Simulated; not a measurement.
```sh
dft run in.yaml --threads 2 --pin off --events-out ev --progress --plain --max-ram 4352MiB
```

```yaml
crystal:
  periodic: [false, false, false]
  atoms:
    - {symbol: C, position_ang: [0.107872, 0.005753, -0.115741]}
    - {symbol: C, position_ang: [0.989017, 0.516927, 0.556865]}
    - {symbol: S, position_ang: [2.282969, 1.187449, 1.372625]}
    - {symbol: Al, position_ang: [-1.274012, -0.783281, -1.144093]}
    - {symbol: H, position_ang: [1.612100, 1.554825, 2.481773]}
    - {symbol: H, position_ang: [-2.735390, -0.828603, -0.542986]}
    - {symbol: H, position_ang: [-0.919608, -1.369555, -2.568199]}
basis:
  gaussian: {orbitals: def2-TZVPP}
hamiltonian: {xc: {name: wB97M-V}}
```

Work out the structure from the coordinates.

The molecule is C2H3AlS. All atoms lie on one plane. Coordination: 2 C linear; 1 S bent; 1 Al trigonal planar.

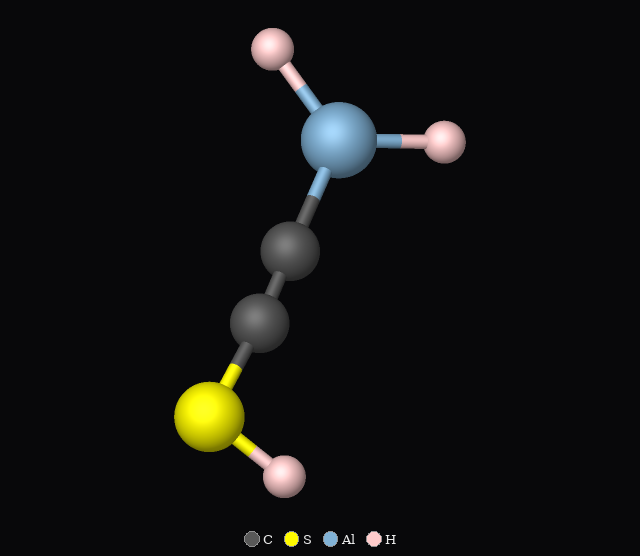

The wB97M-V/def2-TZVPP run behind this (7 atoms in its input) took 7 s on 2 threads of Arm Neoverse V2. The host was shared, and the program was a development build.
